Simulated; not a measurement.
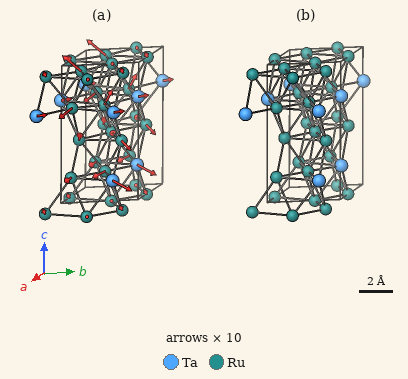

The structure of solid TaRu$_{5}$ (a generated structure, set up in P1) (coarse preliminary run) before (left) and after (right) a relaxation, at one scale. The red arrows give the displacements (the part carried along by the change of the cell is left out), 10 times their true length.

Style: ball-and-stick. Shown: the cell of the calculation, repeated 2 × 1 × 1 with one cell outlined, slightly off an axis.

All numbers below come from an electronic-structure code, DFT PBE, scalar-relativistic, plane waves, PAW. Set-up: plane-wave cutoff 420 eV; k-point mesh 6 × 6 × 4; occupations gaussian; smearing width 0.2 eV; no spin polarisation; cell and atoms relaxed; force threshold 0.025 eV/Å; at most 60 steps.

Describe what moved and what it gained.

Answer. The run was cut off at its time limit before the relaxation converged, so the last structure is only a point on the way. Over 1 geometry step the energy falls by 40.9 meV per atom. The largest force component goes from 1.8 to 1.1 eV/Å. Pressure: 3.13 GPa at the start and 4.42 GPa at the end. The atom that moves furthest relative to the cell is a Ru atom (0.16 Å roughly along [0 −2 1]). Largest moves by element: Ru 0.16 Å, Ta 0.15 Å. Cell: a 4.744 → 4.811 Å (+1.4 %), b 4.903 → 4.668 Å (−4.8 %), c 8.714 → 8.765 Å (+0.6 %), α 89.5° → 90.3°, β 91.1° → 89.3°, γ 121.1° → 119.3°. Volume −1.2 %. Among the contacts that change: Ru–Ta 2.911 → 2.626 Å, Ru–Ta 2.894 → 2.638 Å, Ru–Ru 2.928 → 2.678 Å, Ru–Ta 2.877 → 2.664 Å. The space group stays P1 (No. 1).

The PBE cell relaxation behind this (12 atoms in its input) was stopped at its time limit after 9.6 min of wall time on one thread of AMD EPYC 7R43 (Zen 3), with a peak memory of 1.2 GiB. Launch command: `dft run input.yaml --threads 1 --pin off --max-ram 2560MiB --backend cpu --events-out ev --progress --plain --runs-dir out`. The host was shared, so the time is rough. The program was a development build.
